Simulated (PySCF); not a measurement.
# LiSn (quartet): basis, grid and Hamiltonian

The method stays; parts of the set-up, such as the basis or the Hamiltonian, are changed.

Program: PySCF 2.14.0. Level of theory: each script names its method and basis. These are calculated values, not measurements.

9 further runs of the same task are left out: 1 for a known fault of the program, 8 that didn't finish.

## 1. The starting structure

LiSn (quartet): 2 atoms, charge 0, spin multiplicity 4.

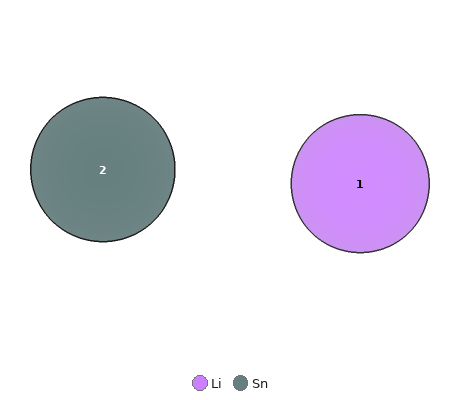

The starting geometry (lithium purple, tin teal); atoms are numbered from 1 in the order of the file.

## 2. Base script

Contents of input.py:

```python
from pyscf import gto, scf, mp

mol = gto.M(
    atom='Li 0 0 0; Sn 0 0 2.767',
    basis='crenbl',
    ecp={'Li': 'crenbl', 'Sn': 'crenbl'},
    charge=0,
    spin=3,
    symmetry=True,
    verbose=4,
)
mf = scf.UHF(mol)
mf.kernel()
mp.MP2(mf).kernel()
mf.dip_moment()
print('orbital energies (hartree):', [e[max(0, n-3):n+3].round(4) for e, n in zip(mf.mo_energy, mol.nelec)])
```

Run with:

```
$ OMP_NUM_THREADS=1 python input.py
```

Its log is not repeated here.

It gives: E(SCF) = -68.234698 Eh, 11 cycles, E(MP2) − E(SCF) = -0.21078 Eh, ⟨S²⟩ = 3.758, μ = 7.12 D (of the SCF density).

The bond length is a typed value, not an optimised one. The quartet is typed in the script; nothing here shows that it is the ground state.

## 3. Lanl2dz

Variant 1 changes basis set: crenbl → lanl2dz. The core potential changes with it: totals don't compare.

Changes to input.py since step 2:

```diff
@@ -4,4 +4,4 @@
     atom='Li 0 0 0; Sn 0 0 2.767',
-    basis='crenbl',
-    ecp={'Li': 'crenbl', 'Sn': 'crenbl'},
+    basis='lanl2dz',
+    ecp={'Sn': 'lanl2dz'},
     charge=0,
```

Run with:

```
$ OMP_NUM_THREADS=1 python input.py
```

The log of the run:

```text
[lines on the frontier levels of each cycle are left out]
PySCF version 2.14.0

[INPUT] verbose = 4
[INPUT] num. atoms = 2
[INPUT] num. electrons = 7
[INPUT] charge = 0
[INPUT] spin (= nelec alpha-beta = 2S) = 3
[INPUT] symmetry True subgroup None
[INPUT] Mole.unit = angstrom
[INPUT] Symbol           X                Y                Z      unit          X                Y                Z       unit  Magmom
[INPUT]  1 Li     0.000000000000   0.000000000000   0.000000000000 AA    0.000000000000   0.000000000000   0.000000000000 Bohr   0.0
[INPUT]  2 Sn     0.000000000000   0.000000000000   2.767000000000 AA    0.000000000000   0.000000000000   5.228872186672 Bohr   0.0

nuclear repulsion = 2.29494995700759
point group symmetry = Coov
symmetry origin: [0.         0.         4.93289829]
symmetry axis x: [1. 0. 0.]
symmetry axis y: [0. 1. 0.]
symmetry axis z: [0. 0. 1.]
num. orbitals of irrep A1 = 9
num. orbitals of irrep E1x = 4
num. orbitals of irrep E1y = 4
number of shells = 9
number of NR pGTOs = 34
number of NR cGTOs = 17
basis = lanl2dz
ecp = {'Sn': 'lanl2dz'}

******** <class 'pyscf.scf.uhf_symm.SymAdaptedUHF'> ********
method = SymAdaptedUHF
initial guess = minao
damping factor = 0
level_shift factor = 0
DIIS = <class 'pyscf.scf.diis.CDIIS'>
diis_start_cycle = 1
diis_space = 8
diis_damp = 0
SCF conv_tol = 1e-09
SCF conv_tol_grad = None
SCF max_cycles = 50
direct_scf = True
direct_scf_tol = 1e-13
number electrons alpha = 5  beta = 2
Freeze 0 electrons in irreps []
    7 free electrons in irreps A1 E1x E1y
Set gradient conv threshold to 3.16228e-05
init E= -3.45749265251844

cycle= 1 E= -10.5099923376431  delta_E= -7.05  |g|= 0.317  |ddm|= 1.94
cycle= 2 E= -10.6883126260751  delta_E= -0.178  |g|= 0.0646  |ddm|= 0.808
cycle= 3 E= -10.6984007366531  delta_E= -0.0101  |g|= 0.0218  |ddm|= 0.266
cycle= 4 E= -10.7005625119613  delta_E= -0.00216  |g|= 0.00865  |ddm|= 0.117
cycle= 5 E= -10.7010716615541  delta_E= -0.000509  |g|= 0.00366  |ddm|= 0.0534
cycle= 6 E= -10.7011794065134  delta_E= -0.000108  |g|= 0.000979  |ddm|= 0.0303
cycle= 7 E= -10.7011848955691  delta_E= -5.49e-06  |g|= 0.000209  |ddm|= 0.00947
cycle= 8 E= -10.7011850606313  delta_E= -1.65e-07  |g|= 4.18e-05  |ddm|= 0.00167
cycle= 9 E= -10.7011850677754  delta_E= -7.14e-09  |g|= 1.44e-05  |ddm|= 0.000272
cycle= 10 E= -10.701185069125  delta_E= -1.35e-09  |g|= 6.7e-06  |ddm|= 7.25e-05
cycle= 11 E= -10.7011850694862  delta_E= -3.61e-10  |g|= 1.63e-06  |ddm|= 4.77e-05
Extra cycle  E= -10.7011850694975  delta_E= -1.13e-11  |g|= 9.66e-07  |ddm|= 7.03e-06
converged SCF energy = -10.7011850694975  <S^2> = 3.754518  2S+1 = 4.0022584

******** <class 'pyscf.mp.ump2.UMP2'> ********
nocc = (np.int64(5), np.int64(2)), nmo = (17, 17)
E(UMP2) = -10.7162284913942  E_corr = -0.0150434218967458
E(SCS-UMP2) = -10.71581715099  E_corr = -0.0146320814925483
E_corr(same-spin) = -0.00394618244255381
E_corr(oppo-spin) = -0.011097239454192
Dipole moment(X, Y, Z, Debye):  0.00000,  0.00000, -6.88760
orbital energies (hartree): [array([-0.2604, -0.2239, -0.2239, -0.0129,  0.0344,  0.0344]), array([-2.5187, -0.3751, -0.0124,  0.0302,  0.0302])]
```

Wall time 0.64 s (1 thread of Arm Neoverse V2, shared host).

This run: E(SCF) = -10.701185 Eh, 11 cycles, E(MP2) − E(SCF) = -0.01504 Eh, ⟨S²⟩ = 3.755, μ = 6.89 D (of the SCF density).

## 4. Def2-svp

Variant 2 changes basis set: crenbl → def2-svp. The core potential changes with it: totals don't compare.

Changes to input.py since step 2:

```diff
@@ -4,4 +4,4 @@
     atom='Li 0 0 0; Sn 0 0 2.767',
-    basis='crenbl',
-    ecp={'Li': 'crenbl', 'Sn': 'crenbl'},
+    basis='def2-svp',
+    ecp={'Sn': 'def2-svp'},
     charge=0,
```

Run with:

```
$ OMP_NUM_THREADS=1 python input.py
```

The log of the run:

```text
[lines on the frontier levels of each cycle are left out]
[... 4 set-up lines left out, the same as in an earlier log ...]
[INPUT] num. electrons = 25
[... 8 set-up lines left out, the same as in an earlier log ...]
nuclear repulsion = 12.6222247635417
[... 5 set-up lines left out, the same as in an earlier log ...]
num. orbitals of irrep A1 = 15
num. orbitals of irrep E1x = 8
num. orbitals of irrep E1y = 8
num. orbitals of irrep E2x = 2
num. orbitals of irrep E2y = 2
number of shells = 15
number of NR pGTOs = 77
number of NR cGTOs = 35
basis = def2-svp
ecp = {'Sn': 'def2-svp'}
[... 15 set-up lines left out, the same as in an earlier log ...]
number electrons alpha = 14  beta = 11
[... 1 set-up line left out, the same as in an earlier log ...]
    25 free electrons in irreps A1 E1x E1y E2x E2y
[... 1 set-up line left out, the same as in an earlier log ...]
init E= -197.531058404903

cycle= 1 E= -220.259336572519  delta_E= -22.7  |g|= 1.02  |ddm|= 4.34
cycle= 2 E= -220.745347327962  delta_E= -0.486  |g|= 0.404  |ddm|= 2.66
cycle= 3 E= -220.796158201048  delta_E= -0.0508  |g|= 0.0329  |ddm|= 0.417
cycle= 4 E= -220.7983730688  delta_E= -0.00221  |g|= 0.0147  |ddm|= 0.116
cycle= 5 E= -220.798970226  delta_E= -0.000597  |g|= 0.00315  |ddm|= 0.0902
cycle= 6 E= -220.798995236222  delta_E= -2.5e-05  |g|= 0.000737  |ddm|= 0.0202
cycle= 7 E= -220.79899693211  delta_E= -1.7e-06  |g|= 0.000228  |ddm|= 0.0051
cycle= 8 E= -220.798997168262  delta_E= -2.36e-07  |g|= 0.000135  |ddm|= 0.00114
cycle= 9 E= -220.798997293124  delta_E= -1.25e-07  |g|= 6.2e-05  |ddm|= 0.00103
cycle= 10 E= -220.798997317515  delta_E= -2.44e-08  |g|= 1.59e-05  |ddm|= 0.000528
cycle= 11 E= -220.79899731874  delta_E= -1.23e-09  |g|= 6.91e-06  |ddm|= 0.000106
cycle= 12 E= -220.798997319027  delta_E= -2.87e-10  |g|= 2.22e-06  |ddm|= 4.7e-05
Extra cycle  E= -220.798997319048  delta_E= -2.06e-11  |g|= 1.48e-06  |ddm|= 8.36e-06
converged SCF energy = -220.798997319048  <S^2> = 3.7567514  2S+1 = 4.0033743

******** <class 'pyscf.mp.ump2.UMP2'> ********
nocc = (np.int64(14), np.int64(11)), nmo = (35, 35)
E(UMP2) = -220.887306813095  E_corr = -0.0883094940475396
E(SCS-UMP2) = -220.880829025339  E_corr = -0.0818317062913953
E_corr(same-spin) = -0.0278534844988295
E_corr(oppo-spin) = -0.0604560095487101
Dipole moment(X, Y, Z, Debye):  0.00000,  0.00000, -7.37263
orbital energies (hartree): [array([-0.2585, -0.2245, -0.2245, -0.009 ,  0.0816,  0.0816]), array([-1.238 , -1.238 , -0.382 , -0.0078,  0.0655,  0.0718])]
```

It took 0.76 s on 1 thread of Arm Neoverse V2, shared host.

Outcome: E(SCF) = -220.798997 Eh, 12 cycles, E(MP2) − E(SCF) = -0.08831 Eh, ⟨S²⟩ = 3.757, μ = 7.37 D (of the SCF density).

## 5. Cartesian functions on

Variant 3 changes Cartesian functions: off → on.

Changes to input.py since step 2:

```diff
@@ -9,2 +9,3 @@
     symmetry=True,
+    cart=True,
     verbose=4,
```

Run with:

```
$ OMP_NUM_THREADS=1 python input.py
```

The log of the run:

```text
[lines on the frontier levels of each cycle are left out]
WARN: This version does not support symmetry Coov for cartesian GTO basis. Its subgroup C2v is used
[... 5 set-up lines left out, the same as in an earlier log ...]
[INPUT] num. electrons = 15
[... 4 set-up lines left out, the same as in an earlier log ...]
[INPUT] Cartesian GTO integrals (6d 10f)
[... 4 set-up lines left out, the same as in an earlier log ...]
nuclear repulsion = 2.67744161650885
point group symmetry = Coov, use subgroup C2v
[... 4 set-up lines left out, the same as in an earlier log ...]
num. orbitals of irrep A1 = 26
num. orbitals of irrep A2 = 4
num. orbitals of irrep B1 = 11
num. orbitals of irrep B2 = 11
number of shells = 18
number of NR pGTOs = 52
number of NR cGTOs = 52
basis = crenbl
ecp = {'Li': 'crenbl', 'Sn': 'crenbl'}
[... 15 set-up lines left out, the same as in an earlier log ...]
number electrons alpha = 9  beta = 6
[... 1 set-up line left out, the same as in an earlier log ...]
    15 free electrons in irreps A1 A2 B1 B2
[... 1 set-up line left out, the same as in an earlier log ...]
init E= -61.9921572970795

cycle= 1 E= -67.9870722761327  delta_E= -5.99  |g|= 0.874  |ddm|= 2.59
cycle= 2 E= -68.2001255663132  delta_E= -0.213  |g|= 0.386  |ddm|= 0.86
cycle= 3 E= -68.2377001192963  delta_E= -0.0376  |g|= 0.0178  |ddm|= 0.159
cycle= 4 E= -68.2383244429922  delta_E= -0.000624  |g|= 0.00762  |ddm|= 0.0455
cycle= 5 E= -68.2384896281886  delta_E= -0.000165  |g|= 0.00242  |ddm|= 0.0271
cycle= 6 E= -68.2385051543712  delta_E= -1.55e-05  |g|= 0.000667  |ddm|= 0.00917
cycle= 7 E= -68.238505864952  delta_E= -7.11e-07  |g|= 0.000135  |ddm|= 0.00237
cycle= 8 E= -68.2385059276787  delta_E= -6.27e-08  |g|= 6.5e-05  |ddm|= 0.000715
cycle= 9 E= -68.2385059485272  delta_E= -2.08e-08  |g|= 3.06e-05  |ddm|= 0.00045
cycle= 10 E= -68.2385059537477  delta_E= -5.22e-09  |g|= 1.19e-05  |ddm|= 0.000223
cycle= 11 E= -68.2385059546293  delta_E= -8.82e-10  |g|= 4.47e-06  |ddm|= 6.54e-05
Extra cycle  E= -68.2385059546905  delta_E= -6.12e-11  |g|= 2.83e-06  |ddm|= 1.14e-05
converged SCF energy = -68.2385059546905  <S^2> = 3.7579912  2S+1 = 4.0039936

******** <class 'pyscf.mp.ump2.UMP2'> ********
nocc = (np.int64(9), np.int64(6)), nmo = (52, 52)
E(UMP2) = -68.4544442340049  E_corr = -0.21593827931442
E(SCS-UMP2) = -68.4388321309267  E_corr = -0.200326176236166
E_corr(same-spin) = -0.0678458757013133
E_corr(oppo-spin) = -0.148092403613107
Dipole moment(X, Y, Z, Debye):  0.00000,  0.00000, -7.08359
orbital energies (hartree): [array([-0.2636, -0.2265, -0.2265, -0.0148,  0.0343,  0.0343]), array([-1.236 , -1.236 , -0.3831, -0.0146,  0.0297,  0.0297])]
```

Wall time 0.85 s (1 thread of Arm Neoverse V2, shared host).

Result: E(SCF) = -68.238506 Eh (-0.1036 eV from the base), 11 cycles, E(MP2) − E(SCF) = -0.21594 Eh, ⟨S²⟩ = 3.758, μ = 7.08 D (of the SCF density).

## 6. All runs together

| run | E(SCF) (hartree) | from base (eV) | cycles | gap, α spin (eV) | SCF dipole (D) | functions | after the SCF |
| --- | --- | --- | --- | --- | --- | --- | --- |
| base | -68.234698 | 0 | 11 | 5.77 | 7.12 | 48 | MP2 correlation -5.736 eV |
| lanl2dz | -10.701185 | not comparable | 11 | 5.74 | 6.89 | 17 | MP2 correlation -0.409 eV |
| def2-svp | -220.798997 | not comparable | 12 | 5.86 | 7.37 | 35 | MP2 correlation -2.403 eV |
| Cartesian functions on | -68.238506 | -0.1036 | 11 | 5.76 | 7.08 | 52 | MP2 correlation -5.876 eV |

Wall time on 1 thread of Arm Neoverse V2, shared host, start-up included: base 0.85 s; lanl2dz 0.64 s; def2-svp 0.76 s; Cartesian functions on 0.85 s.

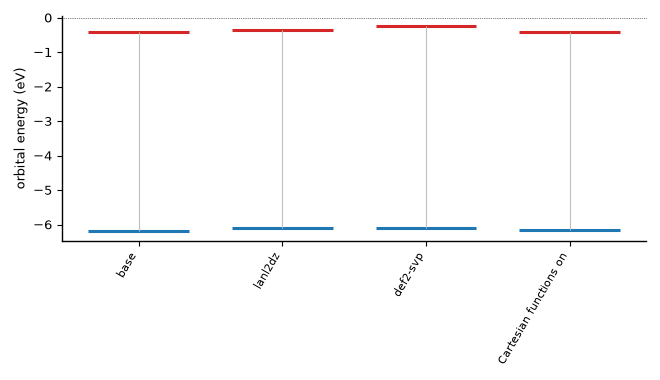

Highest filled (blue) and lowest empty (red) level of each run. Open-shell runs show the α spin alone.

**Reading.** Total energies from different bases, Hamiltonians or methods carry different errors, so properties are taken as differences within one set-up.
